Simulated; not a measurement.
# Si2Cl3: one candidate structure, part 3 of 3

Where does Si2Cl3 go from the start given, La2O3 type (P321, No. 150)?

DFT PBE, scalar-relativistic, plane waves, PAW. Earlier steps stand in the parts before.

## (4) Relaxing cell and atoms

input.yaml reads:

```yaml
crystal:
  lattice:
    - [5.9494119392, 0.0, 0.0]
    - [-2.9747059696, 5.1523418769, 0.0]
    - [0.0, 0.0, 4.5671413235]
  atoms:
    - { symbol: Si, position: [0.3333333333, 0.6666666667, 0.3013600693] }
    - { symbol: Si, position: [0.6666666667, 0.3333333333, 0.6986399307] }
    - { symbol: Cl, position: [0.3418761802, 0.3418761802, 0.0] }
    - { symbol: Cl, position: [0.6581238198, 0.0, 0.0] }
    - { symbol: Cl, position: [0.0, 0.6581238198, 0.0] }
basis:
  ecutwfc: 420
kpoints:
  mp_grid: { grid: [6, 6, 8] }
hamiltonian:
  xc: pbe
scf:
  occupations: { method: gaussian, width: 0.1 }
output:
  forces: true
  stress: true
  eigenvalues: true
relax:
  adjacent_minimum: "off"
  f_tol: 0.01
  max_steps: 80
  cell: { stress_tol: 0.05 }
```

Run with:

```
$ dft run input.yaml --threads 1 --pin off --max-ram 2560MiB --backend cpu --events-out ev --progress --plain --runs-dir out
```

The log of the run:

```text
Warning: RAYON_NUM_THREADS=1 ignored (pool sized by the plan → 1); use --threads N
Engine: dft, x86_64-unknown-linux-gnu
Pseudopotentials: kind: paw
Pseudopotential: Si, paw, valence charge 4, recommended cutoff 420 eV (normal), Si.paw
Pseudopotential: Cl, paw, valence charge 7, recommended cutoff 420 eV (normal), Cl.paw
Functional definition: PBE
  parameter kappa = 0.804
  parameter beta = 0.06672455060314922
  exchange = pbe_x(kappa = kappa, mu = beta*pi^2/3)
  correlation = pbe_c(beta = beta)
Crystal: 5 atoms, lattice volume = 139.998 Å³
Basis set: ecut = 420 eV, 2715 PW (Γ), exchange–correlation on 80×80×64 points (8 copies of the dense FFT grid, shifted against one another)
Bands: 20, of which v1, the nominal top of the filled ones, is band 15 counted from 1 (14 counted from 0)
Symmetry: 6 space group operations
Space group: P321 (ITA 150), of the structure as read, at distance tolerance 5.2e-5 Å
k-points: 44 of 288 (time reversal used)
Non-local potential: Si, projectors of the file, l = 0: 2, l = 1: 2, l = 2: 2
Non-local potential: Cl, projectors of the file, l = 0: 2, l = 1: 2, l = 2: 2
PAW form: soft (Blöchl's): semilocal exchange-correlation on the pseudo side does not see the compensation charge
PAW one-centre angular grid: Si, 110 points (default); XC on 64 Gauss nodes
PAW one-centre angular grid: Cl, 110 points (default); XC on 64 Gauss nodes
Initial density: superposition of atomic densities (neutral atoms: chi_scale 0, normalization atom), corrected by the library's trained network
Initial wavefunctions: pseudopotential atomic-orbital guess
Functional: x = pbe(κ = 0.804, μ = 0.2195149727645171), c = pbe(β = 0.06672455060314922)
SCF iter   1: F=—  HF=-4510.507105 eV  |F-HF|=—  |Δ(HF+E_count)|=         —  Δρ=2.07e-3  dr2=4.32e-3  ethr=1.77e-3  ⟨swp⟩=6.7  Hψ=5055  notcnv=0
preconditioner: auto → LDOS  [metal: Δε(μ)=0.017 eV  Ē_g=7.192 eV  σ=0.100 eV  W_gap=0.10  n_scr=20 (ndim 8)  ℏωp=15.1 eV  f_vac=0.060  D(μ)=4.13/eV (n_scr^D=26)  β→1.0]
SCF iter   2: F=—  HF=-4510.509233 eV  |F-HF|=—  |Δ(HF+E_count)|=   2.13e-3  Δρ=9.62e-4  dr2=1.42e-3  ethr=1.49e-5  ⟨swp⟩=2.0  Hψ=1880  notcnv=0
SCF iter   3: F=—  HF=-4510.508893 eV  |F-HF|=—  |Δ(HF+E_count)|=   3.40e-4  Δρ=2.76e-4  dr2=1.49e-4  ethr=4.91e-6  ⟨swp⟩=2.2  Hψ=1439  notcnv=0
SCF iter   4: F=—  HF=-4510.508885 eV  |F-HF|=—  |Δ(HF+E_count)|=   8.04e-6  Δρ=5.79e-5  dr2=5.43e-6  ethr=5.14e-7  ⟨swp⟩=2.1  Hψ=1373  notcnv=0
SCF iter   5: F=—  HF=-4510.508871 eV  |F-HF|=—  |Δ(HF+E_count)|=   1.39e-5  Δρ=1.68e-5  dr2=7.20e-7  ethr=1.87e-8  ⟨swp⟩=2.0  Hψ=1421  notcnv=0
SCF iter   6: F=-4510.508872 eV  HF=-4510.508872 eV  |F-HF|=6.10e-8  |Δ(HF+E_count)|=   9.88e-7  Δρ=4.27e-6  dr2=3.82e-8  ethr=3.45e-10  ⟨swp⟩=7.9  Hψ=4567  notcnv=0
SCF 1 converged in 6 iterations: F = -4510.508872 eV  dr2 = 3.82e-8
relax step   1: F+E_penalty+E_count = -4510.50887249 eV  Δ(F+E_penalty+E_count) = +0.000e0 eV  max|allowed force component| = 1.111e-3 eV/Å  Δτ_max = 0.0000 Å  P = +0.114 GPa  Ω = 139.998 Å³  (6 SCF iters, dr2 threshold 1.00e-7 eV, accepted)
Crystal: 5 atoms, lattice volume = 141.227 Å³
Basis set: ecut = 420 eV, 2775 PW (Γ), exchange–correlation on 80×80×64 points (8 copies of the dense FFT grid, shifted against one another)
Initial density: handed on by an earlier stage of this run
Initial wavefunctions: those handed on with the density
iter 1 solved again at ethr=5.26e-7 eV; its pass at ethr=3.10e-3 eV (dr2=1.52e-4 eV) is discarded
SCF iter   1: F=—  HF=-4510.509602 eV  |F-HF|=—  |Δ(HF+E_count)|=         —  Δρ=3.13e-4  dr2=1.58e-4  ethr=5.26e-7  ⟨swp⟩=3.5  Hψ=5761  notcnv=0
preconditioner: auto → LDOS  [metal: Δε(μ)=0.014 eV  Ē_g=7.177 eV  σ=0.100 eV  W_gap=0.08  n_scr=20 (ndim 8)  ℏωp=15.0 eV  f_vac=0.065  D(μ)=4.16/eV (n_scr^D=26)  β→1.0]
SCF iter   2: F=—  HF=-4510.509558 eV  |F-HF|=—  |Δ(HF+E_count)|=   4.45e-5  Δρ=1.15e-4  dr2=1.83e-5  ethr=5.26e-7  ⟨swp⟩=2.0  Hψ=1397  notcnv=0
SCF iter   3: F=—  HF=-4510.509534 eV  |F-HF|=—  |Δ(HF+E_count)|=   2.41e-5  Δρ=3.74e-5  dr2=3.40e-6  ethr=6.31e-8  ⟨swp⟩=2.0  Hψ=1472  notcnv=0
SCF iter   4: F=—  HF=-4510.509533 eV  |F-HF|=—  |Δ(HF+E_count)|=   3.07e-7  Δρ=1.06e-5  dr2=3.73e-7  ethr=1.17e-8  ⟨swp⟩=2.3  Hψ=1353  notcnv=0
SCF iter   5: F=-4510.509533 eV  HF=-4510.509533 eV  |F-HF|=1.57e-8  |Δ(HF+E_count)|=   4.74e-8  Δρ=4.16e-6  dr2=4.05e-8  ethr=1.54e-10  ⟨swp⟩=3.4  Hψ=3945  notcnv=0
SCF 2 converged in 5 iterations: F = -4510.509533 eV  dr2 = 4.05e-8
relax step   2: F+E_penalty+E_count = -4510.50953335 eV  Δ(F+E_penalty+E_count) = -6.609e-4 eV  max|allowed force component| = 3.904e-3 eV/Å  Δτ_max = 0.0084 Å  P = +0.046 GPa  Ω = 141.227 Å³  energy of the carried Pulay correction = -4.255e-5 eV  (5 SCF iters, dr2 threshold 4.48e-8 eV, accepted)
Crystal: 5 atoms, lattice volume = 142.682 Å³
Basis set: ecut = 420 eV, 2823 PW (Γ), exchange–correlation on 80×80×64 points (8 copies of the dense FFT grid, shifted against one another)
iter 1 solved again at ethr=9.47e-7 eV; its pass at ethr=3.10e-3 eV (dr2=2.75e-4 eV) is discarded
SCF iter   1: F=—  HF=-4510.509848 eV  |F-HF|=—  |Δ(HF+E_count)|=         —  Δρ=4.73e-4  dr2=3.08e-4  ethr=9.47e-7  ⟨swp⟩=3.7  Hψ=5918  notcnv=0
preconditioner: auto → LDOS  [metal: Δε(μ)=0.006 eV  Ē_g=7.168 eV  σ=0.100 eV  W_gap=0.03  n_scr=20 (ndim 8)  ℏωp=14.9 eV  f_vac=0.067  D(μ)=4.20/eV (n_scr^D=26)  β→1.0]
SCF iter   2: F=—  HF=-4510.509778 eV  |F-HF|=—  |Δ(HF+E_count)|=   6.97e-5  Δρ=2.03e-4  dr2=6.12e-5  ethr=9.47e-7  ⟨swp⟩=2.0  Hψ=1395  notcnv=0
SCF iter   3: F=—  HF=-4510.509737 eV  |F-HF|=—  |Δ(HF+E_count)|=   4.11e-5  Δρ=6.40e-5  dr2=1.01e-5  ethr=2.11e-7  ⟨swp⟩=2.0  Hψ=1488  notcnv=0
SCF iter   4: F=—  HF=-4510.509742 eV  |F-HF|=—  |Δ(HF+E_count)|=   5.40e-6  Δρ=1.56e-5  dr2=9.76e-7  ethr=3.50e-8  ⟨swp⟩=2.0  Hψ=1285  notcnv=0
SCF iter   5: F=—  HF=-4510.509742 eV  |F-HF|=—  |Δ(HF+E_count)|=   1.02e-7  Δρ=6.71e-6  dr2=1.12e-7  ethr=3.37e-9  ⟨swp⟩=2.9  Hψ=1509  notcnv=0
SCF iter   6: F=-4510.509742 eV  HF=-4510.509742 eV  |F-HF|=1.91e-9  |Δ(HF+E_count)|=   3.96e-8  Δρ=1.30e-6  dr2=3.95e-9  ethr=4.67e-11  ⟨swp⟩=3.9  Hψ=3766  notcnv=0
SCF 3 converged in 6 iterations: F = -4510.509742 eV  dr2 = 3.95e-9
relax step   3: F+E_penalty+E_count = -4510.50974249 eV  Δ(F+E_penalty+E_count) = -2.091e-4 eV  max|allowed force component| = 1.260e-2 eV/Å  Δτ_max = 0.0101 Å  P = -0.011 GPa  Ω = 142.682 Å³  energy of the carried Pulay correction = -9.246e-5 eV  (6 SCF iters, dr2 threshold 1.35e-8 eV, accepted)
Crystal: 5 atoms, lattice volume = 142.978 Å³
iter 1 solved again at ethr=3.19e-7 eV; its pass at ethr=3.10e-3 eV (dr2=9.25e-5 eV) is discarded
SCF iter   1: F=—  HF=-4510.509834 eV  |F-HF|=—  |Δ(HF+E_count)|=         —  Δρ=2.65e-4  dr2=8.92e-5  ethr=3.19e-7  ⟨swp⟩=3.0  Hψ=5250  notcnv=0
preconditioner: auto → LDOS  [metal: Δε(μ)=0.013 eV  Ē_g=7.169 eV  σ=0.100 eV  W_gap=0.07  n_scr=20 (ndim 8)  ℏωp=14.9 eV  f_vac=0.066  D(μ)=4.23/eV (n_scr^D=26)  β→1.0]
SCF iter   2: F=—  HF=-4510.509775 eV  |F-HF|=—  |Δ(HF+E_count)|=   5.95e-5  Δρ=9.31e-5  dr2=1.50e-5  ethr=3.08e-7  ⟨swp⟩=2.0  Hψ=1435  notcnv=0
SCF iter   3: F=—  HF=-4510.509772 eV  |F-HF|=—  |Δ(HF+E_count)|=   2.90e-6  Δρ=4.78e-5  dr2=5.21e-6  ethr=5.16e-8  ⟨swp⟩=2.1  Hψ=1468  notcnv=0
SCF iter   4: F=—  HF=-4510.509775 eV  |F-HF|=—  |Δ(HF+E_count)|=   2.92e-6  Δρ=1.83e-5  dr2=8.21e-7  ethr=1.80e-8  ⟨swp⟩=2.8  Hψ=1493  notcnv=0
SCF iter   5: F=—  HF=-4510.509775 eV  |F-HF|=—  |Δ(HF+E_count)|=   1.52e-7  Δρ=5.64e-6  dr2=7.82e-8  ethr=2.83e-9  ⟨swp⟩=2.3  Hψ=1364  notcnv=0
SCF iter   6: F=-4510.509775 eV  HF=-4510.509775 eV  |F-HF|=2.78e-10  |Δ(HF+E_count)|=   1.38e-8  Δρ=8.14e-7  dr2=1.66e-9  ethr=3.42e-11  ⟨swp⟩=3.8  Hψ=3862  notcnv=0
SCF 4 converged in 6 iterations: F = -4510.509775 eV  dr2 = 1.66e-9
relax step   4: F+E_penalty+E_count = -4510.50977469 eV  Δ(F+E_penalty+E_count) = -3.220e-5 eV  max|allowed force component| = 5.521e-3 eV/Å  Δτ_max = 0.0063 Å  P = -0.022 GPa  Ω = 142.978 Å³  energy of the carried Pulay correction = -1.026e-4 eV  (6 SCF iters, dr2 threshold 9.93e-9 eV, accepted)
Initial wavefunctions: pseudopotential atomic-orbital guess (no wavefunctions were taken with the density)
iter 1 solved again at ethr=2.92e-7 eV; its pass at ethr=3.10e-3 eV (dr2=8.46e-5 eV) is discarded
SCF iter   1: F=—  HF=-4510.509911 eV  |F-HF|=—  |Δ(HF+E_count)|=         —  Δρ=1.52e-5  dr2=2.02e-8  ethr=2.92e-7  ⟨swp⟩=3.0  Hψ=7587  notcnv=0
eigensolver tolerance schedule: the retry pair's looser diagonalisation over-reported the residual by 4193.75 of it (diagonalisation noise at 0.65 of the residual, at the tolerance the schedule requests for it); recorded, not acted on — ethr = c·dr2/N_el stays at c = 1.0e-1
preconditioner: auto → LDOS  [metal: Δε(μ)=0.013 eV  Ē_g=7.171 eV  σ=0.100 eV  W_gap=0.07  n_scr=20 (ndim 8)  ℏωp=14.9 eV  f_vac=0.066  D(μ)=4.23/eV (n_scr^D=26)  β→1.0]
SCF iter   2: F=—  HF=-4510.509892 eV  |F-HF|=—  |Δ(HF+E_count)|=   1.95e-5  Δρ=1.07e-6  dr2=7.13e-10  ethr=6.96e-11  ⟨swp⟩=3.0  Hψ=1652  notcnv=0
SCF iter   3: F=-4510.509892 eV  HF=-4510.509892 eV  |F-HF|=7.28e-11  |Δ(HF+E_count)|=   3.83e-9  Δρ=1.86e-7  dr2=4.97e-11  ethr=1.00e-12  ⟨swp⟩=7.7  Hψ=4465  notcnv=0
SCF 5 converged in 3 iterations: F = -4510.509892 eV  dr2 = 4.97e-11
relax step   5: F+E_penalty+E_count = -4510.50989175 eV  Δ(F+E_penalty+E_count) = -1.171e-4 eV  max|allowed force component| = 5.533e-3 eV/Å  Δτ_max = 0.0000 Å  P = -0.020 GPa  Ω = 142.978 Å³  stress off target by 2.85e-2 GPa  SCF on the basis re-selected at this cell (its energy is not comparable with the rows above)  (3 SCF iters)
basis re-selected at this cell: Δ(F+E_penalty+E_count) = -1.171e-4 eV, ΔP = +0.002 GPa vs the last step (what re-selecting the basis moved, of the pressure what is left beyond the Pulay correction that the steps carried, after the strain that the cell walked since its last selection, with what the two solves' SCF thresholds leave and, on support functions, any second-order correction that the steps lacked; it is no measure of the basis error at this ecutwfc). This SCF's stress stands 2.85e-2 GPa from its target on what of the cell is left free (relax.cell.stress_tol is 5.00e-2 GPa) and its largest allowed force component is 5.53e-3 eV/Å (relax.f_tol is 1.00e-2 eV/Å): within both
SCF converged after 3 iterations
Free energy (F): -4510.509892 eV
Harris-Foulkes:  -4510.509892 eV  (|F-HF|=7.28e-11)
Internal energy: -4510.488732 eV  (E = F + TS)
E sigma→0 (E₀):  -4510.499312 eV
Entropy (-TS):   -0.021160 eV (-4.232 meV/atom)
Fermi energy:    4.073494 eV
--- Per-component energies (eV) ---
  E_band       = -111.880678
  E_kinetic    = 553.563720
  E_local      = -1045.699024  (includes V_loc(G=0)·N_el)
  E_nonlocal   = 138.220868
  E_hartree    = 343.842585
  E_xc         = -427.446235
  E_vxc        = -453.307405  (∫ρ·V_xc dr)
  E_paw        = -3000.168567  (= ΣΔE_a)
  E_vpaw       = 7.655697  (= ΣTr[D̂ρ^β])
  E_aug_tail   = 0.000288  (compensation charges beyond the density's cutoff)
  E_ewald      = -1072.802367
  E_smearing   = -0.021160  (= −TS)
  E_closure    = -0.000000  (closes the sum)
  Σ components = -4510.509892   (vs F -4510.509892, Δ=0.00e0)
--- Forces (eV/Å), atoms counted from 1 ---
  atom   1  Si    -0.00000000    -0.00000000     0.00159269
  atom   2  Si    -0.00000000    -0.00000000    -0.00159269
  atom   3  Cl     0.00276642     0.00479159     0.00000000
  atom   4  Cl    -0.00553285    -0.00000000    -0.00000000
  atom   5  Cl     0.00276642    -0.00479159    -0.00000000
  max |Σ_I F_I| component: 4.53e-16 eV/Å
--- Stress (GPa, compression-positive) ---
       -0.028544       0.000000       0.000000
        0.000000      -0.028544       0.000000
        0.000000       0.000000      -0.002782
  P = ⅓ Tr σ = -0.0200 GPa (-0.200 kbar)
--- Band table (eV; the first three rows and the last of 44) ---
  k-point 0: bands = ["-13.8232", "-12.8659", "-12.8659", "-6.0833", "-3.4558", "-2.9753", "-2.9753", "-1.3851", "-1.0783", "-1.0783", "-0.6037", "0.2303", "0.2303", "1.5540", "4.3352", "4.3352", "4.4999", "6.0715", "6.0715", "7.3531"]
  k-point 1: bands = ["-13.8151", "-12.8625", "-12.8622", "-6.1169", "-3.4340", "-2.9995", "-2.9572", "-1.5765", "-1.1574", "-1.0752", "-0.3855", "0.2061", "0.2332", "1.4115", "4.1109", "4.6091", "4.7590", "5.5585", "6.7071", "7.0870"]
  k-point 2: bands = ["-13.7954", "-12.8539", "-12.8535", "-6.2020", "-3.3465", "-3.0202", "-2.9587", "-1.8783", "-1.2564", "-1.1414", "-0.1877", "0.1834", "0.2180", "1.3190", "3.9486", "4.4083", "5.2092", "5.8442", "6.7833", "7.2065"]
  k-point 43: bands = ["-13.2830", "-13.2830", "-12.9864", "-5.2701", "-5.2701", "-2.7495", "-1.8628", "-1.8628", "-1.7875", "-0.5613", "-0.5613", "-0.3740", "0.7884", "0.7884", "4.8976", "4.8976", "5.0364", "5.4283", "6.6977", "6.6977"]
--- Relaxed structure (4 steps of the walk, 4 accepted, 1 SCFs on fresh bases) ---
  F+E_penalty+E_count = -4510.50989175 eV   max|allowed force component| = 5.533e-3 eV/Å   (the final SCF, on the basis selected at the relaxed cell)
  cell:  # Å, volume = 142.9784 Å³
    - [5.977525990094798, -9.415184901831736e-33, 1.2529009635827848e-17]
    - [-2.988762995047399, 5.1766893592038254, -6.264504817913924e-18]
    - [9.618052714325216e-18, 0.0, 4.6205844846354465]
  atoms:
    - { symbol: Si, position: [0.3333333333333333, 0.6666666666666666, 0.2965496270229477] }
    - { symbol: Si, position: [0.6666666666666666, 0.3333333333333333, 0.7034503729770524] }
    - { symbol: Cl, position: [0.3435403222836917, 0.34354032228369163, 1.769362313780143e-19] }
    - { symbol: Cl, position: [0.6564596777163083, -1.3467456294000603e-19, -2.3992437008035776e-19] }
    - { symbol: Cl, position: [1.1473710458662315e-36, 0.6564596777163083, 1.7693623137800967e-19] }
```

It took 27 s on 1 thread of Intel Xeon 6975P-C (Granite Rapids), shared host; peak memory 0.45 GiB.

Step by step:

| step | energy from step 1 (eV/cell) | largest force component (eV/Å) | pressure (GPa) | volume (Å³) |
| --- | --- | --- | --- | --- |
| 1 | 0.0000 | 0.0011 | 0.11 | 140.00 |
| 2 | -0.0007 | 0.0039 | 0.05 | 141.23 |
| 3 | -0.0009 | 0.0126 | -0.01 | 142.68 |
| 4 | -0.0009 | 0.0055 | -0.02 | 142.98 |
| 5 | -0.0010 | 0.0055 | -0.02 | 142.98 |

Step 1 is the start. Step 5 repeats the geometry before it on a plane-wave basis chosen anew for that cell, so its energy need not be comparable with the rows above.

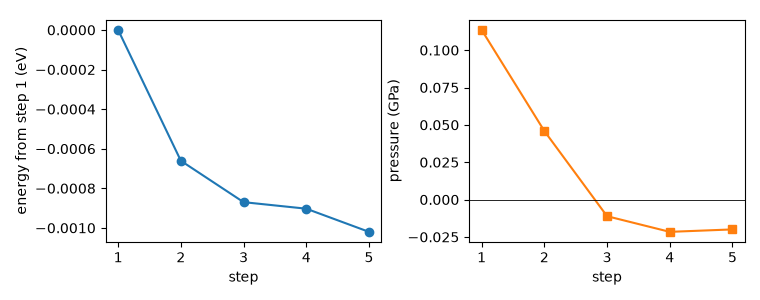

Energy and pressure along the relaxation.

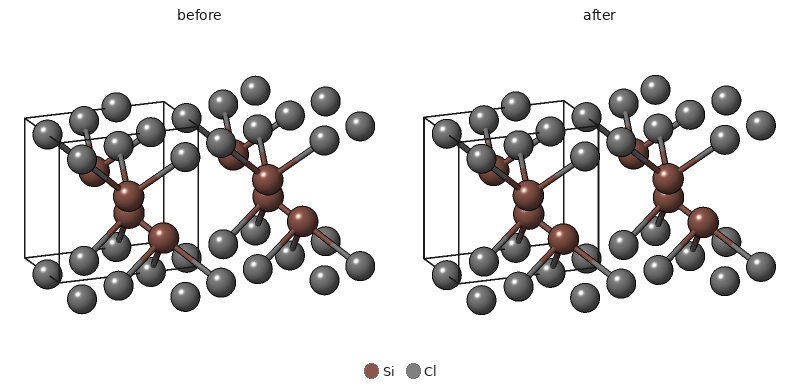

Before and after, at one scale. The change is too small to see at this scale.

|  | before | after | change |
| --- | --- | --- | --- |
| a (Å) | 5.949 | 5.978 | +0.5 % |
| b (Å) | 5.949 | 5.978 | +0.5 % |
| c (Å) | 4.567 | 4.621 | +1.2 % |
| volume (Å³/atom) | 28.00 | 28.60 | +2.1 % |
| shortest distance (Å) | 2.394 | 2.394 | 0.0 % |
| space group (0.01 Å) | P321 | P321 | same |

The run keeps the 6 symmetry operations of the start, so it could not have lowered the symmetry.

## (5) Variant: ecutrho_ratio 12

input.yaml reads:

```yaml
crystal:
  lattice:
    - [5.9775259901, 0.0, 0.0]
    - [-2.988762995, 5.1766893592, 0.0]
    - [0.0, 0.0, 4.6205844846]
  atoms:
    - { symbol: Si, position: [0.3333333333, 0.6666666667, 0.296549627] }
    - { symbol: Si, position: [0.6666666667, 0.3333333333, 0.703450373] }
    - { symbol: Cl, position: [0.3435403223, 0.3435403223, 0.0] }
    - { symbol: Cl, position: [0.6564596777, 0.0, 0.0] }
    - { symbol: Cl, position: [0.0, 0.6564596777, 0.0] }
basis:
  ecutwfc: 420
  ecutrho_ratio: 12
kpoints:
  mp_grid: { grid: [6, 6, 8] }
hamiltonian:
  xc: pbe
scf:
  occupations: { method: gaussian, width: 0.1 }
output:
  forces: true
  eigenvalues: true
  stress: true
```

Run with:

```
$ dft run input.yaml --threads 1 --pin off --max-ram 2560MiB --backend cpu --events-out ev --progress --plain --runs-dir out
```

The log of the run, cut to the lines that bear on the results:

```text
Warning: RAYON_NUM_THREADS=1 ignored (pool sized by the plan → 1); use --threads N
[...]
Pseudopotentials: kind: paw
Pseudopotential: Si, paw, valence charge 4, recommended cutoff 420 eV (normal), Si.paw
Pseudopotential: Cl, paw, valence charge 7, recommended cutoff 420 eV (normal), Cl.paw
Functional definition: PBE
[...]
Crystal: 5 atoms, lattice volume = 142.978 Å³
[...]
--- Stress (GPa, compression-positive) ---
       -0.028522      -0.000000      -0.000000
       -0.000000      -0.028522      -0.000000
       -0.000000      -0.000000      -0.002701
  P = ⅓ Tr σ = -0.0199 GPa (-0.199 kbar)
--- Band table (eV; the first three rows and the last of 44) ---
  k-point 0: bands = ["-13.8232", "-12.8660", "-12.8660", "-6.0832", "-3.4558", "-2.9754", "-2.9754", "-1.3851", "-1.0783", "-1.0783", "-0.6037", "0.2302", "0.2302", "1.5540", "4.3352", "4.3352", "4.4999", "6.0715", "6.0715", "7.3531"]
[...]
```

It took 5.5 s on 1 thread of Intel Xeon 6975P-C (Granite Rapids), shared host; peak memory 0.61 GiB.

```tsv
run	ending	energy change	pressure (GPa)	gap (eV)	force (eV/Å)	cycles	time
step 4	converged	0	0.0	0.00	0.01	-	27 s
variant	converged	0.0 meV/atom	0.0	0.00	0.01	6	5.5 s
```

Changing the numerical grids leaves the energy as it was (0.0 meV/atom).

## (6) Results

What follows sums up all 3 parts. Changes of volume or cell count from the first structure of part 1.

Formation energies count from the elements, computed with the same settings in runs not shown here.

```
                          quantity                                                                       value
                              cell  a = 5.978 Å, b = 5.978 Å, c = 4.621 Å, α = 90.00°, β = 90.00°, γ = 120.00°
                       space group                                                              P321 (No. 150)
                            volume                                                               28.60 Å³/atom
                   gap on the mesh                                                                none (metal)
formation energy from the elements                                                              -0.110 eV/atom
```

**Reading.** The space group stayed P321, and from the first guess the volume went from 20.23 to 28.60 Å³/atom. With -0.11 eV/atom it lies under the elements, which doesn't yet make it stable against other compounds of them. Spin polarisation is off in the runs that give these values; a magnetic solution could lie lower. Where forces pass 15 eV/Å atoms stand far too close, the PAW spheres overlap strongly and those numbers are rough.
